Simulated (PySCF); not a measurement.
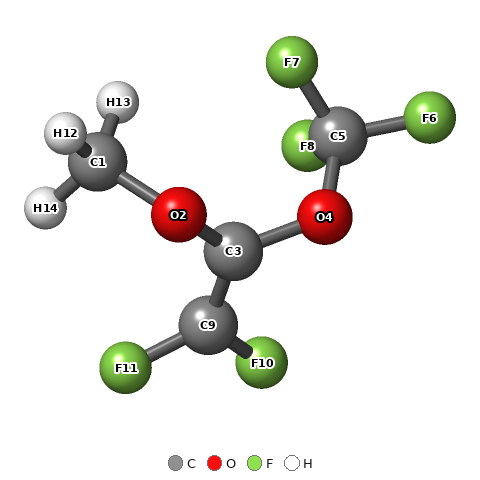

Structure of C₄H₃F₅O₂, SMILES COC(OC(F)(F)F)=C(F)F.

GIAO shifts, PBE0/pcSseg-1 (IEF-PCM benzene) in PySCF, at a PBE0-D3(BJ)/def2-SVP geometry (no frequency check), against TMS for ¹³C computed at the same level. fully decoupled, line heights follow the number of nuclei, widths are arbitrary (no quadrupolar broadening); values of one conformer, averaged over methyl-type rotors and exact or near symmetry; other conformers aren't averaged in.

Predict the ¹³C spectrum.

4 signals.


```tsv
δ (ppm)	nuclei	atoms
161.5	1	C9
131.6	1	C3
127.9	1	C5
60.4	1	C1
```

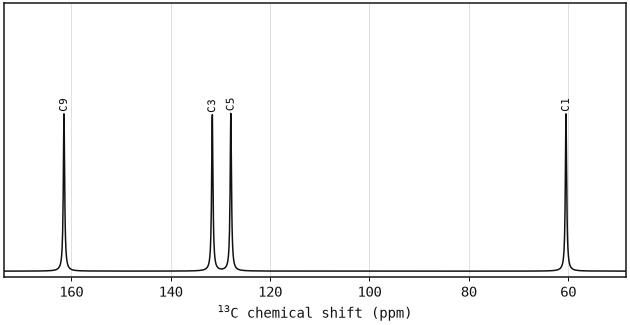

Cost: the PBE0/pcSseg-1 NMR shielding run behind this (14 atoms in its input) took 32 s of wall time on one thread of Arm Neoverse V1, with a peak memory of 1 GiB. The host was shared with other jobs, which can slow a run.
